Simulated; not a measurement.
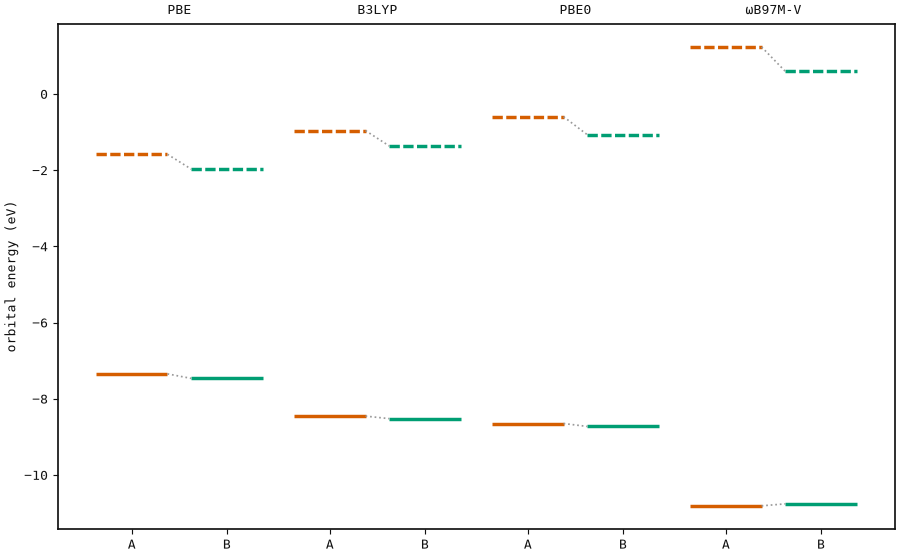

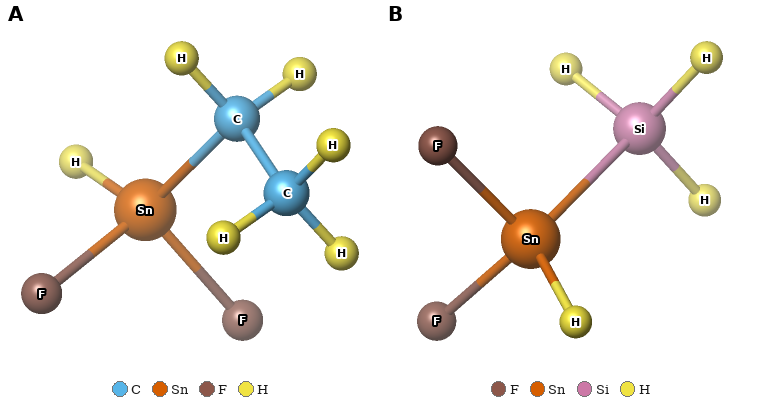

One change: A, C₂H₆F₂Sn (SMILES C[CH2][SnH]([F])[F]), becomes B, SnSiH₄F₂ (SMILES [F][SnH]([F])[SiH3]). C₂H₅ on Sn is replaced by SiH₃. HOMO (solid) and LUMO (dashed) computed in def2-TZVPP at PBE0-D4/def2-TZVP geometries, both minima by their frequencies, gas phase. Empty levels above zero depend strongly on the basis.

What does the change do to HOMO and LUMO?

Answer. PBE: the HOMO falls by 0.12 eV, the LUMO falls by 0.39 eV, and the separation goes from 5.76 to 5.49 eV. B3LYP: the HOMO falls by 0.07 eV, the LUMO falls by 0.40 eV, and the separation goes from 7.49 to 7.16 eV. PBE0: the HOMO falls by 0.08 eV, the LUMO falls by 0.47 eV, and the separation goes from 8.05 to 7.66 eV. ωB97M-V: the HOMO rises by 0.05 eV, the LUMO falls by 0.64 eV, and the separation goes from 12.04 to 11.35 eV.

Do the functionals agree on the effect?

Answer. Not on every direction; the HOMO shift lies between −0.12 and 0.05 eV and the LUMO shift between −0.64 and −0.39 eV, while the separations themselves differ by up to 6.3 eV between functionals.

Known limits of this run: core potentials past krypton; spin-orbit coupling is left out, and with Sn it can shift these values; one conformer of each flexible molecule.
